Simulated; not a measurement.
**WH$_{4}$ClOF$_{3}$: molecular dynamics (part 1 of 3)**

WH$_{4}$ClOF$_{3}$, computed with RKS B3LYP-D4/def2-SVP.

It belongs to a series of runs on one base structure; here: dynamics from the highest image of the converged band.

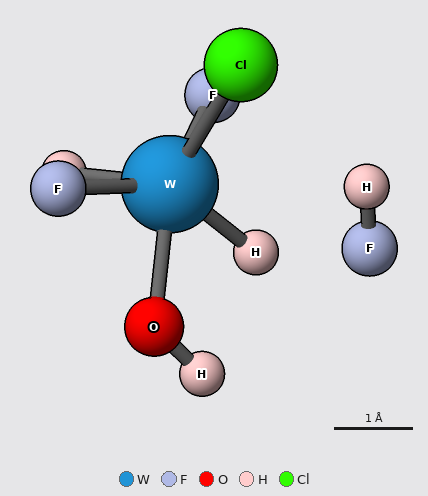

Figure 1. The structure as given in the input (ball-and-stick view, seen at a tilt). Sticks mark near contacts. Bond lengths as drawn: Cl–W 2.35 Å, F–H 0.94 Å, F–W 1.87 to 1.90 Å, H–O 0.97 Å, H–W 1.68 to 1.71 Å and O–W 1.91 Å.

## The input
```yaml
crystal:
  periodic: [false, false, false]
  atoms:
    - { symbol: W, position_ang: [0.148166, 0.352509, -0.218495] }
    - { symbol: F, position_ang: [0.30339, 0.044833, 2.716195] }
    - { symbol: F, position_ang: [1.591883, -0.704928, -0.77106] }
    - { symbol: F, position_ang: [-0.64439, 1.983259, -0.791361] }
    - { symbol: O, position_ang: [-1.661048, 0.233283, 0.370558] }
    - { symbol: H, position_ang: [-1.910109, -0.561053, 0.863801] }
    - { symbol: H, position_ang: [-0.083632, -1.169244, 0.516306] }
    - { symbol: H, position_ang: [-0.157889, 0.114095, -1.855935] }
    - { symbol: Cl, position_ang: [1.735469, 1.745926, 0.804532] }
    - { symbol: H, position_ang: [0.953061, 0.717319, 2.676956] }
basis:
  gaussian: { orbitals: def2-SVP }
hamiltonian:
  xc: b3lyp
  dispersion: d4
md:
  timestep: 0.5
  n_steps: 200
  ensemble: nve
  temperature: 300.0
  initial_velocities: maxwell_boltzmann
  seed: 11535
```

Command:
```bash
dft run input.yaml --threads 4 --pin off --max-ram 5120MiB --backend cpu --events-out ev --progress --plain --runs-dir out
```

## What the program printed
```
Engine: dft, x86_64-unknown-linux-gnu
Functional definition: B3LYP
  parameter a0 = 0.2
  parameter ax = 0.72
  parameter ac = 0.81
  exchange = (1 - a0 - ax)*slater_x + ax*b88_x + a0*exact_x
  correlation = (1 - ac)*vwn_rpa_c + ac*lyp_c
1307 factors; integrals over basis functions are off by at most 5.4e-4 eV
mean field evaluation 1: about -24591.1384 eV, gradient 8.1e1 eV
mean field evaluation 2: about -24394.5334 eV, gradient 2.9e2 eV
mean field evaluation 4: about -24601.9721 eV, gradient 2.6e1 eV
mean field evaluation 8: about -24603.1222 eV, gradient 4.5e-1 eV
mean field evaluation 16: about -24603.1866 eV, gradient 3.3e-4 eV
mean field -24603.18655589 eV, -904.1504292902 hartree, gradient 1.9e-5 eV, S^2 0.000000; 0 other end points of the search recorded, 0 dependent functions left out
the calculation of the forces begins
reference -24603.18687493 eV, -904.1504410145 hartree; 35, 35 occupied and 91, 91 virtual orbitals, 1307 factors
md step     0: t =     0.00 fs  T =   300.0 K  F+E_penalty+E_count = -24603.57349121 eV  E_kin = 0.310224 eV  conserved = -24603.26326721 eV  (34 SCF iters)
these checks for a lower state are left out or cut short: starts, cluster_reference, orbital_swaps, neighbouring_geometries, increment
1307 factors; integrals over basis functions are off by at most 5.6e-4 eV
mean field -24603.18064910 eV, -904.1502122196 hartree, gradient 1.5e-5 eV, S^2 0.000000; 0 other end points of the search recorded, 0 dependent functions left out
the calculation of the forces begins
reference -24603.18096809 eV, -904.1502239422 hartree; 35, 35 occupied and 91, 91 virtual orbitals, 1307 factors
md step     1: t =     0.50 fs  T =   294.2 K  F+E_penalty+E_count = -24603.56738220 eV  E_kin = 0.304271 eV  conserved = -24603.26311124 eV  (37 SCF iters, 11 dispersion substeps)
[... from here on the SCF iterations and repeated set-up lines of each step are left out, up to the last step ...]
md step     2: t =     1.00 fs  T =   279.7 K  F+E_penalty+E_count = -24603.55182784 eV  E_kin = 0.289219 eV  conserved = -24603.26260860 eV  (37 SCF iters, 11 dispersion substeps)
md step     3: t =     1.50 fs  T =   263.6 K  F+E_penalty+E_count = -24603.53461523 eV  E_kin = 0.272584 eV  conserved = -24603.26203098 eV  (37 SCF iters, 11 dispersion substeps)
md step     4: t =     2.00 fs  T =   254.1 K  F+E_penalty+E_count = -24603.52449134 eV  E_kin = 0.262719 eV  conserved = -24603.26177222 eV  (39 SCF iters, 11 dispersion substeps)
md step     5: t =     2.50 fs  T =   254.7 K  F+E_penalty+E_count = -24603.52534797 eV  E_kin = 0.263332 eV  conserved = -24603.26201588 eV  (39 SCF iters, 11 dispersion substeps)
md step     6: t =     3.00 fs  T =   262.1 K  F+E_penalty+E_count = -24603.53354889 eV  E_kin = 0.270990 eV  conserved = -24603.26255939 eV  (39 SCF iters, 11 dispersion substeps)
md step     7: t =     3.50 fs  T =   268.7 K  F+E_penalty+E_count = -24603.54086992 eV  E_kin = 0.277858 eV  conserved = -24603.26301218 eV  (39 SCF iters, 11 dispersion substeps)
md step     8: t =     4.00 fs  T =   268.0 K  F+E_penalty+E_count = -24603.54027886 eV  E_kin = 0.277157 eV  conserved = -24603.26312162 eV  (39 SCF iters, 11 dispersion substeps)
md step     9: t =     4.50 fs  T =   258.2 K  F+E_penalty+E_count = -24603.52986286 eV  E_kin = 0.266970 eV  conserved = -24603.26289271 eV  (39 SCF iters, 11 dispersion substeps)
md step    10: t =     5.00 fs  T =   242.2 K  F+E_penalty+E_count = -24603.51296175 eV  E_kin = 0.250470 eV  conserved = -24603.26249189 eV  (39 SCF iters, 11 dispersion substeps)
md step    11: t =     5.50 fs  T =   225.9 K  F+E_penalty+E_count = -24603.49572729 eV  E_kin = 0.233617 eV  conserved = -24603.26211015 eV  (39 SCF iters, 11 dispersion substeps)
md step    12: t =     6.00 fs  T =   214.9 K  F+E_penalty+E_count = -24603.48413518 eV  E_kin = 0.222247 eV  conserved = -24603.26188773 eV  (39 SCF iters, 11 dispersion substeps)
md step    13: t =     6.50 fs  T =   212.6 K  F+E_penalty+E_count = -24603.48170083 eV  E_kin = 0.219805 eV  conserved = -24603.26189569 eV  (39 SCF iters, 11 dispersion substeps)
md step    14: t =     7.00 fs  T =   218.7 K  F+E_penalty+E_count = -24603.48829580 eV  E_kin = 0.226159 eV  conserved = -24603.26213703 eV  (39 SCF iters, 11 dispersion substeps)
md step    15: t =     7.50 fs  T =   229.7 K  F+E_penalty+E_count = -24603.50010730 eV  E_kin = 0.237562 eV  conserved = -24603.26254493 eV  (39 SCF iters, 11 dispersion substeps)
md step    16: t =     8.00 fs  T =   239.6 K  F+E_penalty+E_count = -24603.51077632 eV  E_kin = 0.247801 eV  conserved = -24603.26297510 eV  (38 SCF iters, 11 dispersion substeps)
md step    17: t =     8.50 fs  T =   242.3 K  F+E_penalty+E_count = -24603.51375176 eV  E_kin = 0.250528 eV  conserved = -24603.26322339 eV  (35 SCF iters, 11 dispersion substeps)
md step    18: t =     9.00 fs  T =   234.4 K  F+E_penalty+E_count = -24603.50548893 eV  E_kin = 0.242384 eV  conserved = -24603.26310485 eV  (38 SCF iters, 11 dispersion substeps)
md step    19: t =     9.50 fs  T =   218.1 K  F+E_penalty+E_count = -24603.48816360 eV  E_kin = 0.225559 eV  conserved = -24603.26260486 eV  (38 SCF iters, 11 dispersion substeps)
md step    20: t =    10.00 fs  T =   200.8 K  F+E_penalty+E_count = -24603.46964861 eV  E_kin = 0.207657 eV  conserved = -24603.26199125 eV  (39 SCF iters, 11 dispersion substeps)
md step    21: t =    10.50 fs  T =   191.1 K  F+E_penalty+E_count = -24603.45932444 eV  E_kin = 0.197637 eV  conserved = -24603.26168778 eV  (39 SCF iters, 11 dispersion substeps)
md step    22: t =    11.00 fs  T =   193.3 K  F+E_penalty+E_count = -24603.46178846 eV  E_kin = 0.199870 eV  conserved = -24603.26191810 eV  (39 SCF iters, 11 dispersion substeps)
md step    23: t =    11.50 fs  T =   204.1 K  F+E_penalty+E_count = -24603.47359231 eV  E_kin = 0.211103 eV  conserved = -24603.26248950 eV  (39 SCF iters, 11 dispersion substeps)
md step    24: t =    12.00 fs  T =   215.7 K  F+E_penalty+E_count = -24603.48602654 eV  E_kin = 0.223037 eV  conserved = -24603.26298922 eV  (39 SCF iters, 11 dispersion substeps)
md step    25: t =    12.50 fs  T =   220.6 K  F+E_penalty+E_count = -24603.49123500 eV  E_kin = 0.228097 eV  conserved = -24603.26313752 eV  (39 SCF iters, 11 dispersion substeps)
md step    26: t =    13.00 fs  T =   216.3 K  F+E_penalty+E_count = -24603.48657601 eV  E_kin = 0.223648 eV  conserved = -24603.26292754 eV  (39 SCF iters, 11 dispersion substeps)
md step    27: t =    13.50 fs  T =   205.4 K  F+E_penalty+E_count = -24603.47497275 eV  E_kin = 0.212445 eV  conserved = -24603.26252790 eV  (39 SCF iters, 11 dispersion substeps)
md step    28: t =    14.00 fs  T =   193.7 K  F+E_penalty+E_count = -24603.46246024 eV  E_kin = 0.200323 eV  conserved = -24603.26213771 eV  (39 SCF iters, 11 dispersion substeps)
md step    29: t =    14.50 fs  T =   186.8 K  F+E_penalty+E_count = -24603.45508037 eV  E_kin = 0.193175 eV  conserved = -24603.26190501 eV  (39 SCF iters, 11 dispersion substeps)
md step    30: t =    15.00 fs  T =   188.2 K  F+E_penalty+E_count = -24603.45647791 eV  E_kin = 0.194573 eV  conserved = -24603.26190497 eV  (39 SCF iters, 11 dispersion substeps)
md step    31: t =    15.50 fs  T =   197.8 K  F+E_penalty+E_count = -24603.46664246 eV  E_kin = 0.204501 eV  conserved = -24603.26214158 eV  (39 SCF iters, 11 dispersion substeps)
md step    32: t =    16.00 fs  T =   212.1 K  F+E_penalty+E_count = -24603.48184780 eV  E_kin = 0.219303 eV  conserved = -24603.26254523 eV  (39 SCF iters, 11 dispersion substeps)
md step    33: t =    16.50 fs  T =   225.2 K  F+E_penalty+E_count = -24603.49582939 eV  E_kin = 0.232863 eV  conserved = -24603.26296680 eV  (38 SCF iters, 11 dispersion substeps)
md step    34: t =    17.00 fs  T =   231.1 K  F+E_penalty+E_count = -24603.50221837 eV  E_kin = 0.239022 eV  conserved = -24603.26319646 eV  (38 SCF iters, 11 dispersion substeps)
md step    35: t =    17.50 fs  T =   227.0 K  F+E_penalty+E_count = -24603.49781138 eV  E_kin = 0.234760 eV  conserved = -24603.26305134 eV  (37 SCF iters, 11 dispersion substeps)
md step    36: t =    18.00 fs  T =   215.4 K  F+E_penalty+E_count = -24603.48523535 eV  E_kin = 0.222704 eV  conserved = -24603.26253171 eV  (34 SCF iters, 11 dispersion substeps)
md step    37: t =    18.50 fs  T =   203.8 K  F+E_penalty+E_count = -24603.47269090 eV  E_kin = 0.210768 eV  conserved = -24603.26192326 eV  (39 SCF iters, 11 dispersion substeps)
md step    38: t =    19.00 fs  T =   201.0 K  F+E_penalty+E_count = -24603.46949866 eV  E_kin = 0.207851 eV  conserved = -24603.26164810 eV  (39 SCF iters, 11 dispersion substeps)
md step    39: t =    19.50 fs  T =   210.8 K  F+E_penalty+E_count = -24603.47983691 eV  E_kin = 0.217934 eV  conserved = -24603.26190242 eV  (39 SCF iters, 11 dispersion substeps)
md step    40: t =    20.00 fs  T =   229.6 K  F+E_penalty+E_count = -24603.49986697 eV  E_kin = 0.237395 eV  conserved = -24603.26247178 eV  (39 SCF iters, 11 dispersion substeps)
md step    41: t =    20.50 fs  T =   249.4 K  F+E_penalty+E_count = -24603.52084451 eV  E_kin = 0.257894 eV  conserved = -24603.26295084 eV  (39 SCF iters, 11 dispersion substeps)
md step    42: t =    21.00 fs  T =   263.1 K  F+E_penalty+E_count = -24603.53515142 eV  E_kin = 0.272068 eV  conserved = -24603.26308361 eV  (39 SCF iters, 11 dispersion substeps)
md step    43: t =    21.50 fs  T =   268.3 K  F+E_penalty+E_count = -24603.54033132 eV  E_kin = 0.277455 eV  conserved = -24603.26287671 eV  (38 SCF iters, 11 dispersion substeps)
md step    44: t =    22.00 fs  T =   267.6 K  F+E_penalty+E_count = -24603.53923851 eV  E_kin = 0.276743 eV  conserved = -24603.26249558 eV  (38 SCF iters, 11 dispersion substeps)
md step    45: t =    22.50 fs  T =   266.4 K  F+E_penalty+E_count = -24603.53762111 eV  E_kin = 0.275493 eV  conserved = -24603.26212842 eV  (39 SCF iters, 11 dispersion substeps)
md step    46: t =    23.00 fs  T =   270.1 K  F+E_penalty+E_count = -24603.54117344 eV  E_kin = 0.279259 eV  conserved = -24603.26191400 eV  (39 SCF iters, 11 dispersion substeps)
md step    47: t =    23.50 fs  T =   281.8 K  F+E_penalty+E_count = -24603.55327521 eV  E_kin = 0.291353 eV  conserved = -24603.26192257 eV  (39 SCF iters, 11 dispersion substeps)
md step    48: t =    24.00 fs  T =   301.4 K  F+E_penalty+E_count = -24603.57380957 eV  E_kin = 0.311652 eV  conserved = -24603.26215765 eV  (39 SCF iters, 11 dispersion substeps)
md step    49: t =    24.50 fs  T =   325.5 K  F+E_penalty+E_count = -24603.59910715 eV  E_kin = 0.336554 eV  conserved = -24603.26255282 eV  (38 SCF iters, 11 dispersion substeps)
md step    50: t =    25.00 fs  T =   348.2 K  F+E_penalty+E_count = -24603.62306185 eV  E_kin = 0.360096 eV  conserved = -24603.26296625 eV  (38 SCF iters, 11 dispersion substeps)
md step    51: t =    25.50 fs  T =   363.8 K  F+E_penalty+E_count = -24603.63943342 eV  E_kin = 0.376233 eV  conserved = -24603.26320021 eV  (38 SCF iters, 11 dispersion substeps)
md step    52: t =    26.00 fs  T =   369.3 K  F+E_penalty+E_count = -24603.64492771 eV  E_kin = 0.381845 eV  conserved = -24603.26308254 eV  (38 SCF iters, 11 dispersion substeps)
md step    53: t =    26.50 fs  T =   366.6 K  F+E_penalty+E_count = -24603.64170917 eV  E_kin = 0.379098 eV  conserved = -24603.26261114 eV  (37 SCF iters, 11 dispersion substeps)
md step    54: t =    27.00 fs  T =   362.8 K  F+E_penalty+E_count = -24603.63721221 eV  E_kin = 0.375165 eV  conserved = -24603.26204680 eV  (34 SCF iters, 11 dispersion substeps)
md step    55: t =    27.50 fs  T =   365.8 K  F+E_penalty+E_count = -24603.64009017 eV  E_kin = 0.378312 eV  conserved = -24603.26177822 eV  (39 SCF iters, 11 dispersion substeps)
md step    56: t =    28.00 fs  T =   379.5 K  F+E_penalty+E_count = -24603.65445064 eV  E_kin = 0.392454 eV  conserved = -24603.26199647 eV  (38 SCF iters, 11 dispersion substeps)
md step    57: t =    28.50 fs  T =   400.9 K  F+E_penalty+E_count = -24603.67705331 eV  E_kin = 0.414532 eV  conserved = -24603.26252172 eV  (37 SCF iters, 11 dispersion substeps)
md step    58: t =    29.00 fs  T =   422.5 K  F+E_penalty+E_count = -24603.69990535 eV  E_kin = 0.436916 eV  conserved = -24603.26298961 eV  (38 SCF iters, 11 dispersion substeps)
md step    59: t =    29.50 fs  T =   437.6 K  F+E_penalty+E_count = -24603.71566735 eV  E_kin = 0.452512 eV  conserved = -24603.26315489 eV  (37 SCF iters, 11 dispersion substeps)
md step    60: t =    30.00 fs  T =   443.4 K  F+E_penalty+E_count = -24603.72149583 eV  E_kin = 0.458493 eV  conserved = -24603.26300278 eV  (37 SCF iters, 11 dispersion substeps)
md step    61: t =    30.50 fs  T =   441.8 K  F+E_penalty+E_count = -24603.71948393 eV  E_kin = 0.456816 eV  conserved = -24603.26266809 eV  (38 SCF iters, 11 dispersion substeps)
md step    62: t =    31.00 fs  T =   437.5 K  F+E_penalty+E_count = -24603.71471247 eV  E_kin = 0.452396 eV  conserved = -24603.26231615 eV  (38 SCF iters, 11 dispersion substeps)
md step    63: t =    31.50 fs  T =   435.8 K  F+E_penalty+E_count = -24603.71267517 eV  E_kin = 0.450601 eV  conserved = -24603.26207448 eV  (38 SCF iters, 11 dispersion substeps)
md step    64: t =    32.00 fs  T =   440.2 K  F+E_penalty+E_count = -24603.71719910 eV  E_kin = 0.455184 eV  conserved = -24603.26201482 eV  (38 SCF iters, 11 dispersion substeps)
md step    65: t =    32.50 fs  T =   451.7 K  F+E_penalty+E_count = -24603.72924121 eV  E_kin = 0.467088 eV  conserved = -24603.26215334 eV  (38 SCF iters, 11 dispersion substeps)
md step    66: t =    33.00 fs  T =   468.2 K  F+E_penalty+E_count = -24603.74660470 eV  E_kin = 0.484153 eV  conserved = -24603.26245144 eV  (38 SCF iters, 11 dispersion substeps)
md step    67: t =    33.50 fs  T =   485.2 K  F+E_penalty+E_count = -24603.76458040 eV  E_kin = 0.501768 eV  conserved = -24603.26281251 eV  (38 SCF iters, 11 dispersion substeps)
md step    68: t =    34.00 fs  T =   497.5 K  F+E_penalty+E_count = -24603.77753566 eV  E_kin = 0.514449 eV  conserved = -24603.26308662 eV  (38 SCF iters, 11 dispersion substeps)
md step    69: t =    34.50 fs  T =   501.1 K  F+E_penalty+E_count = -24603.78128859 eV  E_kin = 0.518174 eV  conserved = -24603.26311463 eV  (37 SCF iters, 11 dispersion substeps)
md step    70: t =    35.00 fs  T =   495.8 K  F+E_penalty+E_count = -24603.77552113 eV  E_kin = 0.512697 eV  conserved = -24603.26282373 eV  (38 SCF iters, 11 dispersion substeps)
md step    71: t =    35.50 fs  T =   485.9 K  F+E_penalty+E_count = -24603.76475885 eV  E_kin = 0.502429 eV  conserved = -24603.26233025 eV  (38 SCF iters, 11 dispersion substeps)
md step    72: t =    36.00 fs  T =   478.3 K  F+E_penalty+E_count = -24603.75648781 eV  E_kin = 0.494561 eV  conserved = -24603.26192699 eV  (35 SCF iters, 11 dispersion substeps)
md step    73: t =    36.50 fs  T =   478.6 K  F+E_penalty+E_count = -24603.75676423 eV  E_kin = 0.494881 eV  conserved = -24603.26188324 eV  (37 SCF iters, 11 dispersion substeps)
md step    74: t =    37.00 fs  T =   487.4 K  F+E_penalty+E_count = -24603.76626857 eV  E_kin = 0.504046 eV  conserved = -24603.26222264 eV  (37 SCF iters, 11 dispersion substeps)
md step    75: t =    37.50 fs  T =   500.3 K  F+E_penalty+E_count = -24603.77999840 eV  E_kin = 0.517305 eV  conserved = -24603.26269370 eV  (38 SCF iters, 11 dispersion substeps)
md step    76: t =    38.00 fs  T =   510.4 K  F+E_penalty+E_count = -24603.79078960 eV  E_kin = 0.527769 eV  conserved = -24603.26302032 eV  (38 SCF iters, 11 dispersion substeps)
md step    77: t =    38.50 fs  T =   513.0 K  F+E_penalty+E_count = -24603.79352683 eV  E_kin = 0.530459 eV  conserved = -24603.26306833 eV  (38 SCF iters, 13 dispersion substeps)
md step    78: t =    39.00 fs  T =   507.1 K  F+E_penalty+E_count = -24603.78730355 eV  E_kin = 0.524428 eV  conserved = -24603.26287521 eV  (37 SCF iters, 13 dispersion substeps)
md step    79: t =    39.50 fs  T =   495.5 K  F+E_penalty+E_count = -24603.77499488 eV  E_kin = 0.512429 eV  conserved = -24603.26256622 eV  (37 SCF iters, 13 dispersion substeps)
md step    80: t =    40.00 fs  T =   482.7 K  F+E_penalty+E_count = -24603.76139441 eV  E_kin = 0.499124 eV  conserved = -24603.26226997 eV  (37 SCF iters, 13 dispersion substeps)
md step    81: t =    40.50 fs  T =   473.0 K  F+E_penalty+E_count = -24603.75118668 eV  E_kin = 0.489109 eV  conserved = -24603.26207808 eV  (38 SCF iters, 13 dispersion substeps)
md step    82: t =    41.00 fs  T =   469.4 K  F+E_penalty+E_count = -24603.74744087 eV  E_kin = 0.485403 eV  conserved = -24603.26203820 eV  (38 SCF iters, 13 dispersion substeps)
md step    83: t =    41.50 fs  T =   472.5 K  F+E_penalty+E_count = -24603.75080362 eV  E_kin = 0.488646 eV  conserved = -24603.26215732 eV  (38 SCF iters, 13 dispersion substeps)
md step    84: t =    42.00 fs  T =   480.6 K  F+E_penalty+E_count = -24603.75936825 eV  E_kin = 0.496963 eV  conserved = -24603.26240518 eV  (36 SCF iters, 13 dispersion substeps)
md step    85: t =    42.50 fs  T =   489.8 K  F+E_penalty+E_count = -24603.76919006 eV  E_kin = 0.506479 eV  conserved = -24603.26271105 eV  (37 SCF iters, 13 dispersion substeps)
md step    86: t =    43.00 fs  T =   495.6 K  F+E_penalty+E_count = -24603.77546557 eV  E_kin = 0.512501 eV  conserved = -24603.26296491 eV  (37 SCF iters, 13 dispersion substeps)
```

The B3LYP-D4/def2-SVP dynamics run behind this (10 atoms in its input) took 7.9 min (wall time) on 4 threads of AMD EPYC 7R43 (Zen 3), with a peak memory of 0.34 GiB. The host was shared with other jobs. The program was a development build.
